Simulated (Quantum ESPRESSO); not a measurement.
**SrCo2As2: parallel and opposed starts**

A self-consistent run ends on one state, which hangs on the start. Several orders of SrCo2As2 are started in Quantum ESPRESSO and their energies compared.

Main program and level: Quantum ESPRESSO 7.5; PBEsol; plane waves with GBRV 1.5 PBEsol potentials, no spin-orbit coupling.

### Step 1. Starting point

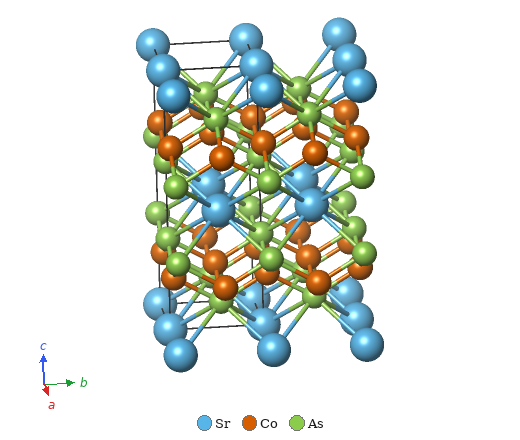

The starting structure, seen slightly off an axis (strontium blue, cobalt orange, arsenic green). 2×2×1 cells are drawn. This picture shows the conventional cell, with its axes. Some periodic images of atoms are drawn too.

The cell comes from Materials Project 2023-11-01, a database of computed structures, and need not be the stable phase.

### Step 2. Start 1: ferro ++

The signs are those of the starting moments on the seeded atoms, the atoms that are given a moment.

pw.in reads:

```
&CONTROL
  calculation = 'scf'
  prefix = 'pwscf'
  outdir = './tmp'
  pseudo_dir = './pseudo'
  disk_io = 'nowf'
/
&SYSTEM
  ibrav = 0
  nat = 5
  ntyp = 3
  ecutwfc = 40
  ecutrho = 280
  nbnd = 39
  occupations = 'smearing'
  smearing = 'fd'
  degauss = 0.00734986
  nspin = 2
  starting_magnetization(1) = 0
  starting_magnetization(2) = 0.1176
  starting_magnetization(3) = 0
/
&ELECTRONS
  conv_thr = 1d-08
  electron_maxstep = 150
  mixing_beta = 0.3
/
ATOMIC_SPECIES
Sr     87.6200 sr_pbesol_v1.uspp.F.UPF
Co     58.9332 co_pbesol_v1.2.uspp.F.UPF
As     74.9216 as_pbesol_v1.uspp.F.UPF
CELL_PARAMETERS angstrom
  -1.9907572976    1.9907572976    5.7243631815
   1.9907572976   -1.9907572976    5.7243631815
   1.9907572976    1.9907572976   -5.7243631815
ATOMIC_POSITIONS crystal
Sr      0.0000000000    0.0000000000    0.0000000000
Co      0.7500000000    0.2500000000    0.5000000000
Co      0.2500000000    0.7500000000    0.5000000000
As      0.3513547100    0.3513547100    0.0000000000
As      0.6486452900    0.6486452900    0.0000000000
K_POINTS automatic
10 10 10 0 0 0
```

Launch:

```
> OMP_NUM_THREADS=1 mpirun -n 4 pw.x -nk 4 -in pw.in > pw.out
```

The log of the run:

```text
Program PWSCF v.7.5 starts

     Message from routine setup:
     using ibrav=0 with symmetry is DISCOURAGED, use correct ibrav instead

     K-points division:     npool     =       4
     Subspace diagonalization in iterative solution of the eigenvalue problem:

     G-vector sticks info
     --------------------
     sticks:   dense  smooth     PW     G-vecs:    dense   smooth      PW
     Sum        2573    1471    525                48449    20951    4441

     Using Slab Decomposition

     bravais-lattice index     =            0
     lattice parameter (alat)  =      12.0550  a.u.
     unit-cell volume          =     612.3792 (a.u.)^3
     number of atoms/cell      =            5
     number of atomic types    =            3
     number of electrons       =        54.00
     number of Kohn-Sham states=           39
     kinetic-energy cutoff     =      40.0000  Ry
     charge density cutoff     =     280.0000  Ry
     scf convergence threshold =      1.0E-08
     mixing beta               =       0.3000
     number of iterations used =            8  plain     mixing
     Exchange-correlation= SLA  PW   PSX  PSC
                           (   1   4  10   8   0   0   0)

     celldm(1)=  12.054996  celldm(2)=   0.000000  celldm(3)=   0.000000
     celldm(4)=   0.000000  celldm(5)=   0.000000  celldm(6)=   0.000000

     crystal axes: (cart. coord. in units of alat)
               a(1) = (  -0.312069   0.312069   0.897344 )
               a(2) = (   0.312069  -0.312069   0.897344 )
               a(3) = (   0.312069   0.312069  -0.897344 )

     reciprocal axes: (cart. coord. in units 2 pi/alat)
               b(1) = ( -0.000000  1.602212  0.557200 )
               b(2) = (  1.602212 -0.000000  0.557200 )
               b(3) = (  1.602212  1.602212  0.000000 )

     PseudoPot. # 1 for Sr read from file:
     sr_pbesol_v1.uspp.F.UPF
     Pseudo is Ultrasoft + core correction, Zval = 10.0
     Generated by new atomic code, or converted to UPF format
     Using radial grid of  883 points,  6 beta functions with:
                l(1) =   0
                l(2) =   0
                l(3) =   1
                l(4) =   1
                l(5) =   2
                l(6) =   2
     Q(r) pseudized with  6 coefficients,  rinner =    1.400   1.400   1.400
                                                       1.400   1.400

     PseudoPot. # 2 for Co read from file:
     co_pbesol_v1.2.uspp.F.UPF
     Pseudo is Ultrasoft + core correction, Zval = 17.0
     Generated by new atomic code, or converted to UPF format
     Using radial grid of  863 points,  6 beta functions with:
                l(1) =   0
                l(2) =   0
                l(3) =   1
                l(4) =   1
                l(5) =   2
                l(6) =   2
     Q(r) pseudized with  8 coefficients,  rinner =    1.200   1.200   1.200
                                                       1.200   1.200

     PseudoPot. # 3 for As read from file:
     as_pbesol_v1.uspp.F.UPF
     Pseudo is Ultrasoft + core correction, Zval =  5.0
     Generated by new atomic code, or converted to UPF format
     Using radial grid of  875 points,  6 beta functions with:
                l(1) =   0
                l(2) =   0
                l(3) =   1
                l(4) =   1
                l(5) =   2
                l(6) =   2
     Q(r) pseudized with  8 coefficients,  rinner =    1.300   1.300   1.300
                                                       1.300   1.300

     atomic species   valence    mass     pseudopotential
     Sr               10.00    87.62000     Sr( 1.00)
     Co               17.00    58.93320     Co( 1.00)
     As                5.00    74.92160     As( 1.00)

     Starting magnetic structure
     atomic species   magnetization
     Sr              0.000
     Co              0.118
     As              0.000

     16 Sym. Ops., with inversion, found

   Cartesian axes

     site n.     atom                  positions (alat units)
         1        Sr     tau(   1) = (   0.0000000   0.0000000   0.0000000  )
         2        Co     tau(   2) = (   0.0000000   0.3120686   0.4486720  )
         3        Co     tau(   3) = (   0.3120686   0.0000000   0.4486720  )
         4        As     tau(   4) = (   0.0000000   0.0000000   0.6305721  )
         5        As     tau(   5) = (   0.0000000   0.0000000   1.1641160  )

     number of k points=   102  Fermi-Dirac smearing, width (Ry)=  0.0073

     Number of k-points >= 100: set verbosity='high' to print them.

     Dense  grid:    48449 G-vectors     FFT dimensions: (  72,  72,  72)

     Smooth grid:    20951 G-vectors     FFT dimensions: (  50,  50,  50)

     Check: negative core charge=   -0.000012
     Generating pointlists ...
     new r_m :   0.2127 (alat units)  2.5644 (a.u.) for type    1
     new r_m :   0.1490 (alat units)  1.7962 (a.u.) for type    2
     new r_m :   0.1490 (alat units)  1.7962 (a.u.) for type    3

     Initial potential from superposition of free atoms

     starting charge      51.9688, renormalised to      54.0000

     negative rho (up, down):  3.319E-02 3.319E-02
     Starting wfcs are   47 randomized atomic wfcs

     Self-consistent Calculation

     iteration #  1     ecut=    40.00 Ry     beta= 0.30
     Davidson diagonalization with overlap
     ethr =  1.00E-02,  avg # of iterations =  3.3

     negative rho (up, down):  3.250E-02 3.250E-02

     total energy              =    -739.47719228 Ry
     estimated scf accuracy    <      19.91588249 Ry

     total magnetization       =     2.04 Bohr mag/cell
     absolute magnetization    =     2.73 Bohr mag/cell

     iteration #  2     ecut=    40.00 Ry     beta= 0.30
     Davidson diagonalization with overlap
     ethr =  1.00E-02,  avg # of iterations =  3.0

     negative rho (up, down):  3.225E-02 3.225E-02

     total energy              =    -745.58874753 Ry
     estimated scf accuracy    <      27.79597481 Ry

     total magnetization       =     0.17 Bohr mag/cell
     absolute magnetization    =     0.22 Bohr mag/cell

     iteration #  3     ecut=    40.00 Ry     beta= 0.30
     Davidson diagonalization with overlap
     ethr =  1.00E-02,  avg # of iterations =  2.0

     negative rho (up, down):  3.216E-02 3.216E-02

     total energy              =    -746.07611292 Ry
     estimated scf accuracy    <       3.07841019 Ry

     total magnetization       =     0.83 Bohr mag/cell
     absolute magnetization    =     1.07 Bohr mag/cell

     [... further iterations left out ...]

     iteration # 14     ecut=    40.00 Ry     beta= 0.30
     Davidson diagonalization with overlap
     ethr =  1.34E-08,  avg # of iterations =  2.0

     negative rho (up, down):  3.295E-02 3.296E-02

     total energy              =    -746.79313547 Ry
     estimated scf accuracy    <       0.00000384 Ry

     total magnetization       =     1.07 Bohr mag/cell
     absolute magnetization    =     1.17 Bohr mag/cell

     iteration # 15     ecut=    40.00 Ry     beta= 0.30
     Davidson diagonalization with overlap
     ethr =  7.11E-09,  avg # of iterations =  1.7

     negative rho (up, down):  3.295E-02 3.296E-02

     total energy              =    -746.79313657 Ry
     estimated scf accuracy    <       0.00000085 Ry

     total magnetization       =     1.07 Bohr mag/cell
     absolute magnetization    =     1.17 Bohr mag/cell

     iteration # 16     ecut=    40.00 Ry     beta= 0.30
     Davidson diagonalization with overlap
     ethr =  1.57E-09,  avg # of iterations =  3.4

     negative rho (up, down):  3.295E-02 3.296E-02

     total energy              =    -746.79313700 Ry
     estimated scf accuracy    <       0.00000007 Ry

     total magnetization       =     1.06 Bohr mag/cell
     absolute magnetization    =     1.16 Bohr mag/cell

     iteration # 17     ecut=    40.00 Ry     beta= 0.30
     Davidson diagonalization with overlap
     ethr =  1.23E-10,  avg # of iterations =  3.9

     negative rho (up, down):  3.295E-02 3.296E-02

     Magnetic moment per site  (integrated on atomic sphere of radius R)
     atom   1 (R=0.213)  charge=  8.2890  magn=  0.0106
     atom   2 (R=0.149)  charge= 15.2621  magn=  0.5192
     atom   3 (R=0.149)  charge= 15.2621  magn=  0.5192
     atom   4 (R=0.149)  charge=  2.3807  magn= -0.0016
     atom   5 (R=0.149)  charge=  2.3807  magn= -0.0016

     End of self-consistent calculation

     Number of k-points >= 100: set verbosity='high' to print the bands.

     the Fermi energy is    11.3749 ev

!    total energy              =    -746.79313705 Ry
     estimated scf accuracy    <          3.2E-09 Ry
     smearing contrib. (-TS)   =      -0.00861090 Ry
     internal energy E=F+TS    =    -746.78452616 Ry

     The total energy is F=E-TS. E is the sum of the following terms:
     one-electron contribution =    -570.05361940 Ry
     hartree contribution      =     308.75342936 Ry
     xc contribution           =    -145.72759994 Ry
     ewald contribution        =    -339.75673617 Ry

     total magnetization       =     1.06 Bohr mag/cell
     absolute magnetization    =     1.16 Bohr mag/cell

     convergence has been achieved in  17 iterations

=------------------------------------------------------------------------------=
   JOB DONE.
=------------------------------------------------------------------------------=
```

Elapsed: 3.3 min, on 4 MPI ranks of Intel Xeon Platinum 8488C (Sapphire Rapids), shared host; peak memory 0.89 GiB; 13 min of CPU time.

Spin moment in the atom's sphere by atom:

| atom | spin moment in the atom's sphere (μB) |
| --- | --- |
| Sr1 | 0.011 |
| Co2 | 0.519 |
| Co3 | 0.519 |
| As4 | -0.002 |
| As5 | -0.002 |

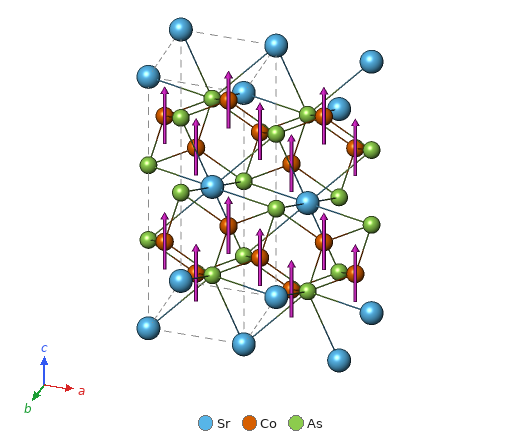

Spin moment in the atom's sphere as arrows, the longest 0.519 μB. Up and down stand for the sign. Arrows give size and sign along the axis of quantisation, drawn up and down the page. 2×1×1 conventional cells are drawn. Some periodic images of atoms are drawn too.

Read from the output:

* smearing term TS: 0.1172 eV
* magnetization: 1.062 μB
* absolute magnetization: 1.162 μB
* final state: ferromagnetic

(Part 1 of 2 ends here.)

[Logs and program files are shortened in this print: banners, set-up blocks, solver, clock and traceback lines can be left out without a mark of their own.]

[Logs are printed without paths, hosts, clocks, repeated set-up lines and the standing remarks that a program may print on its own settings, such as how far it seeks lower states.]

[Hosts, paths, dates, database ids (printed as entryN), source tags and the programs' standing remarks are cut or masked in the printed files.]

[Where a cell is said to come from a database of computed structures, the database is the Materials Project.]
